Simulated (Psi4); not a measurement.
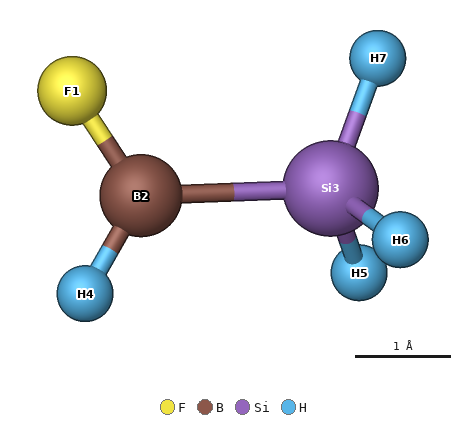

Fig. 1: The structure (ball-and-stick view, seen at a tilt; atoms are numbered from 1 in the order of the input).

# BSiH4F: energy and gradient calculation (part 1 of 2)

BSiH4F, SMILES FB[SiH3], computed with CCSD/6-31G*, RHF (Psi4 1.11).

The geometry comes from this level: PBE0-D4/def2-TZVP.

### Input file (bfh4si.dat)
```
memory 1.6 GB

molecule {
  F     -1.379400    -1.601500     0.571800
  B     -0.186700    -1.168700     0.204000
  Si     0.146300     0.805600    -0.161100
  H      0.673400    -2.004900     0.107300
  H      0.733100     0.954500    -1.522300
  H      1.152900     1.303800     0.818800
  H     -1.078400     1.642900    -0.064200
  no_reorient
  no_com
}

set basis 6-31G*
set scf_type df
set freeze_core true
set cc_type df

e, wfn = gradient("ccsd", return_wfn=True)
print_variables()
```

Launch command:
```bash
psi4 -n 1 bfh4si.dat bfh4si.out
```

### Output
```
Psi4 1.11 release

gradient() will perform analytic gradient computation.
    For method 'CCSD', SCF Algorithm Type (re)set to DISK_DF.

   => Loading Basis Set <=

    Name: 6-31G*
    Role: ORBITAL
    Keyword: BASIS

         ---------------------------------------------------------
                                   SCF
                              RHF Reference
                        1 Threads,   1525 MiB Core
         ---------------------------------------------------------

  ==> Geometry <==

    Molecular point group: c1
    Full point group: C1

    Geometry (in Angstrom), charge = 0, multiplicity = 1:

       Center              X                  Y                   Z               Mass
    ------------   -----------------  -----------------  -----------------  -----------------
         F           -1.379400000000    -1.601500000000     0.571800000000    18.998403162730
         B           -0.186700000000    -1.168700000000     0.204000000000    11.009305360000
         SI           0.146300000000     0.805600000000    -0.161100000000    27.976926534650
         H            0.673400000000    -2.004900000000     0.107300000000     1.007825032230
         H            0.733100000000     0.954500000000    -1.522300000000     1.007825032230
         H            1.152900000000     1.303800000000     0.818800000000     1.007825032230
         H           -1.078400000000     1.642900000000    -0.064200000000     1.007825032230

  Running in c1 symmetry.

  Rotational constants: A =      1.05997  B =      0.13028  C =      0.12087 [cm^-1]
  Rotational constants: A =  31777.13129  B =   3905.55978  C =   3623.47779 [MHz]
  Nuclear repulsion =   88.522540681025205

  Charge       = 0
  Multiplicity = 1
  Electrons    = 32
  Nalpha       = 16
  Nbeta        = 16

  ==> Algorithm <==

  SCF Algorithm Type is DISK_DF.
  DIIS enabled.
  MOM disabled.
  Fractional occupation disabled.
  Guess Type is SAD.
  Energy threshold   = 1.00e-10
  Density threshold  = 1.00e-10
  Integral threshold = 1.00e-12

  ==> Primary Basis <==

  Basis Set: 6-31G*
    Blend: 6-31G*
    Number of shells: 28
    Number of basis functions: 57
    Number of Cartesian functions: 57
    Spherical Harmonics?: false
    Max angular momentum: 2

   => Loading Basis Set <=

    Name: (6-31G* AUX)
    Role: JKFIT
    Keyword: DF_BASIS_SCF

  ==> Integral Setup <==

  ==> DiskDFJK: Density-Fitted J/K Matrices <==

    J tasked:                  Yes
    K tasked:                  Yes
    wK tasked:                  No
    Integrals threads:           1
    Memory [MiB]:             1144
    Algorithm:                Core
    Integral Cache:           SAVE
    Schwarz Cutoff:          1E-12
    Fitting Condition:       1E-10

   => Auxiliary Basis Set <=

  Basis Set: (6-31G* AUX)
    Blend: CC-PVDZ-JKFIT
    Number of shells: 120
    Number of basis functions: 392
    Number of Cartesian functions: 392
    Spherical Harmonics?: false
    Max angular momentum: 3

  Minimum eigenvalue in the overlap matrix is 5.7122716350E-03.
  Reciprocal condition number of the overlap matrix is 9.8124772630E-04.
    Using symmetric orthogonalization.

  ==> Pre-Iterations <==

  SCF Guess: Superposition of Atomic Densities via on-the-fly atomic UHF (no occupation information).

   -------------------------
    Irrep   Nso     Nmo
   -------------------------
     A         57      57
   -------------------------
    Total      57      57
   -------------------------

  ==> Iterations <==

                           Total Energy        Delta E     RMS |[F,P]|

   @DF-RHF iter SAD:  -414.39875017886067   -4.14399e+02   0.00000e+00
   @DF-RHF iter   1:  -415.34821484163746   -9.49465e-01   4.47024e-03 ADIIS/DIIS
   @DF-RHF iter   2:  -415.38180520885135   -3.35904e-02   2.46833e-03 ADIIS/DIIS
   @DF-RHF iter   3:  -415.38915820936131   -7.35300e-03   5.04238e-04 ADIIS/DIIS
   @DF-RHF iter   4:  -415.39021944782331   -1.06124e-03   9.60016e-05 DIIS
   @DF-RHF iter   5:  -415.39028046394913   -6.10161e-05   2.12151e-05 DIIS
   @DF-RHF iter   6:  -415.39028296513169   -2.50118e-06   3.47454e-06 DIIS
   @DF-RHF iter   7:  -415.39028303040595   -6.52743e-08   7.65364e-07 DIIS
   @DF-RHF iter   8:  -415.39028303285710   -2.45115e-09   1.39639e-07 DIIS
   @DF-RHF iter   9:  -415.39028303295123   -9.41327e-11   3.18813e-08 DIIS
   @DF-RHF iter  10:  -415.39028303295726   -6.02540e-12   8.48827e-09 DIIS
   @DF-RHF iter  11:  -415.39028303295777   -5.11591e-13   2.49287e-09 DIIS
   @DF-RHF iter  12:  -415.39028303295822   -4.54747e-13   7.50372e-10 DIIS
   @DF-RHF iter  13:  -415.39028303295714    1.08002e-12   1.84305e-10 DIIS
   @DF-RHF iter  14:  -415.39028303295765   -5.11591e-13   6.06047e-11 DIIS
  Energy and wave function converged.

  ==> Post-Iterations <==

    Orbital Energies [Eh]
    ---------------------

    Doubly Occupied:

       1A    -68.754438     2A    -26.312208     3A     -7.667691
       4A     -6.117126     5A     -4.223225     6A     -4.223046
       7A     -4.222409     8A     -1.616232     9A     -0.792766
      10A     -0.729046    11A     -0.693547    12A     -0.670052
      13A     -0.584182    14A     -0.484289    15A     -0.482860
      16A     -0.413788

    Virtual:

      17A      0.085282    18A      0.158761    19A      0.170792
      20A      0.218281    21A      0.284214    22A      0.294554
      23A      0.344550    24A      0.358930    25A      0.391210
      26A      0.422236    27A      0.493940    28A      0.588617
      29A      0.641859    30A      0.788627    31A      0.806705
      32A      0.877834    33A      0.880662    34A      0.896913
      35A      0.915061    36A      1.011934    37A      1.132000
      38A      1.299719    39A      1.368688    40A      1.399417
      41A      1.445506    42A      1.482628    43A      1.554936
      44A      1.634690    45A      1.707280    46A      1.793850
      47A      1.877350    48A      2.026650    49A      2.129394
      50A      2.174416    51A      2.281303    52A      2.641402
      53A      2.712228    54A      3.256841    55A      3.526961
      56A      3.793913    57A      4.670645

    Final Occupation by Irrep:
              A
    DOCC [    16 ]
    NA   [    16 ]
    NB   [    16 ]

  @DF-RHF Final Energy:  -415.39028303295765

   => Energetics <=

    Nuclear Repulsion Energy =             88.5225406810252053
    One-Electron Energy =                -751.8518390711681150
    Two-Electron Energy =                 247.9390153571852125
    Total Energy =                       -415.3902830329576545

Computation Completed

Properties will be evaluated at   0.000000,   0.000000,   0.000000 [a0]

Properties computed using the SCF density matrix

 Multipole Moments:

 ------------------------------------------------------------------------------------
     Multipole            Electronic (a.u.)      Nuclear  (a.u.)        Total (a.u.)
 ------------------------------------------------------------------------------------

 L = 1.  Multiply by 2.5417464519 to convert [e a0] to [Debye]
 Dipole X            :         18.7849769          -18.5550319            0.2299451
 Dipole Y            :         13.4003332          -13.3836073            0.0167259
 Dipole Z            :         -6.2107614            6.1423658           -0.0683956
 Magnitude           :                                                    0.2404838

 ------------------------------------------------------------------------------------

	total time  =          1 seconds =       0.02 minutes
  Constructing Basis Sets for DFOCC...

   => Loading Basis Set <=

    Name: (6-31G* AUX)
    Role: JKFIT
    Keyword: DF_BASIS_SCF

   => Loading Basis Set <=

    Name: (6-31G* AUX)
    Role: RIFIT
    Keyword: DF_BASIS_CC

  Module DFOCC Options:
  ----------------------------------------------------------------------------
  ACTIVE                        => (empty)
  BASIS_RELATIVISTIC            => (empty)
  BENCH                         => (empty)
  CC_DIIS_MAX_VECS              => (empty)
  CC_DIIS_MIN_VECS              => (empty)
  CC_LAMBDA                     => (empty)
  CC_MAXITER                    => (empty)
  CC_TYPE                       => DF              !
  CHOLESKY                      => (empty)
  CHOLESKY_TOLERANCE            => (empty)
  CI_TYPE                       => (empty)
  COMPUT_S2                     => (empty)
  CUBEPROP_BASIS_FUNCTIONS      => (empty)
  CUBEPROP_FILEPATH             => (empty)
  CUBEPROP_ISOCONTOUR_THRESHOLD => (empty)
  CUBEPROP_ORBITALS             => (empty)
  CUBEPROP_TASKS                => (empty)
  CUBIC_BASIS_TOLERANCE         => (empty)
  CUBIC_BLOCK_MAX_POINTS        => (empty)
  CUBIC_GRID_OVERAGE            => (empty)
  CUBIC_GRID_SPACING            => (empty)
  CUTOFF                        => (empty)
  DDX                           => (empty)
  DEBUG                         => (empty)
  DERTYPE                       => FIRST           !
  DF_BASIS_CC                   => (empty)
  DIE_IF_NOT_CONVERGED          => (empty)
  DKH_ORDER                     => (empty)
  DOCC                          => (empty)
  DO_DIIS                       => (empty)
  DO_LEVEL_SHIFT                => (empty)
  DO_SCS                        => FALSE           !
  DO_SOS                        => FALSE           !
  E3_SCALE                      => (empty)
  EKT_IP                        => (empty)
  EXTERNAL_POTENTIAL_SYMMETRY   => (empty)
  E_CONVERGENCE                 => 1e-08           !
  FREEZE_CORE                   => TRUE            !
  FREEZE_CORE_POLICY            => (empty)
  FROZEN_DOCC                   => (empty)
  FROZEN_UOCC                   => (empty)
  HESS_TYPE                     => (empty)
  INTEGRAL_CUTOFF               => (empty)
  INTEGRAL_PACKAGE              => (empty)
  LEVEL_SHIFT                   => (empty)
  LINEQ_SOLVER                  => (empty)
  LITERAL_CFOUR                 => (empty)
  LS_THC_BASIS_TOLERANCE        => (empty)
  LS_THC_DF                     => (empty)
  LS_THC_PRUNING_SCHEME         => (empty)
  LS_THC_RADIAL_POINTS          => (empty)
  LS_THC_SPHERICAL_POINTS       => (empty)
  LS_THC_S_EPSILON              => (empty)
  LS_THC_WEIGHTS_TOLERANCE      => (empty)
  MAT_NUM_COLUMN_PRINT          => (empty)
  MAX_MOGRAD_CONVERGENCE        => (empty)
  MAX_RADIAL_MOMENT             => (empty)
  MBIS_D_CONVERGENCE            => (empty)
  MBIS_MAXITER                  => (empty)
  MBIS_PRUNING_SCHEME           => (empty)
  MBIS_RADIAL_POINTS            => (empty)
  MBIS_SPHERICAL_POINTS         => (empty)
  MOLDEN_WITH_VIRTUAL           => (empty)
  MOLDEN_WRITE                  => (empty)
  MO_DIIS_NUM_VECS              => (empty)
  MO_MAXITER                    => (empty)
  MO_STEP_MAX                   => (empty)
  MP2_AMP_TYPE                  => (empty)
  MP2_OS_SCALE                  => (empty)
  MP2_SOS_SCALE                 => (empty)
  MP2_SOS_SCALE2                => (empty)
  MP2_SS_SCALE                  => (empty)
  MP2_TYPE                      => (empty)
  MP_TYPE                       => (empty)
  NAT_ORBS                      => FALSE           !
  NUM_FROZEN_DOCC               => (empty)
  NUM_FROZEN_UOCC               => (empty)
  NUM_GPUS                      => (empty)
  OCC_ORBS_PRINT                => (empty)
  OEPROP                        => (empty)
  OO_SCALE                      => (empty)
  OPT_METHOD                    => (empty)
  ORBITAL_OPTIMIZER_PACKAGE     => (empty)
  ORB_OPT                       => FALSE           !
  ORB_RESP_SOLVER               => (empty)
  ORTH_TYPE                     => (empty)
  PARENT_SYMMETRY               => (empty)
  PCG_BETA_TYPE                 => (empty)
  PCG_CONVERGENCE               => (empty)
  PCG_MAXITER                   => (empty)
  PCM                           => (empty)
  PE                            => (empty)
  PPL_TYPE                      => (empty)
  PRINT                         => (empty)
  PRINT_NOONS                   => (empty)
  PROPERTIES                    => (empty)
  PROPERTIES_ORIGIN             => (empty)
  PUREAM                        => (empty)
  QCHF                          => (empty)
  QC_MODULE                     => (empty)
  RAS1                          => (empty)
  RAS2                          => (empty)
  RAS3                          => (empty)
  RAS4                          => (empty)
  READ_SCF_3INDEX               => (empty)
  REGULARIZATION                => (empty)
  REG_PARAM                     => (empty)
  RELATIVISTIC                  => (empty)
  REMP_A                        => (empty)
  RESTRICTED_DOCC               => (empty)
  RESTRICTED_UOCC               => (empty)
  RMS_MOGRAD_CONVERGENCE        => (empty)
  R_CONVERGENCE                 => (empty)
```

The Psi4 run behind this (7 atoms in its input) needed 12 s on one thread of AMD EPYC 7R43 (Zen 3). The host was shared with other jobs.
